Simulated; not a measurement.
# Dielectric screening across 12 layers of MgO(110)

12 layers of MgO(110) in a weak electric field along the normal (PBE in the unnamed code), with the atoms held in place. The curve is the change of the local field over that of the applied one, averaged over planes and then over 1.5 Å along z; ticks mark the 12 atomic layers.

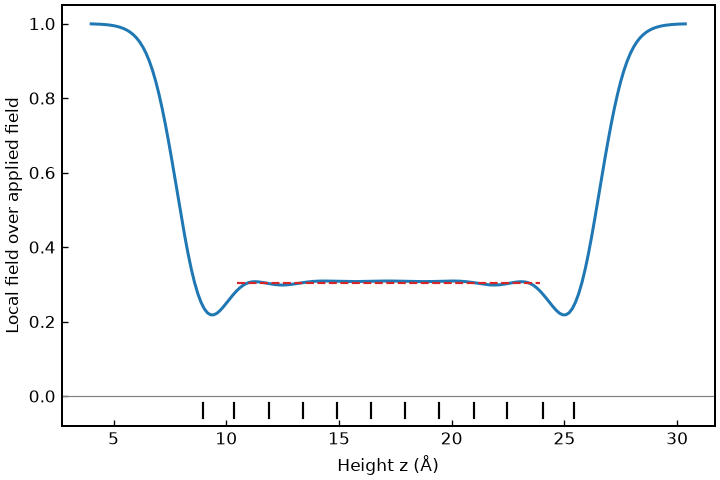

At the edges of the plot the field comes close to the applied one. In the middle it averages 0.30 of the applied field (dashed), whose inverse, about 3.3, is a rough figure for the permittivity of the interior across the layers, from the electrons alone since the atoms are held.

Values given without a source come from calculations.

Measured cost of this study's runs, whether or not they are used above (unnamed code, SCF, PBE, MgO, 24 atoms, k-mesh 10×6×1, cutoff 420 eV): 2 runs, 72 to 73 s each, on 4 threads of Arm Neoverse V1, shared host.
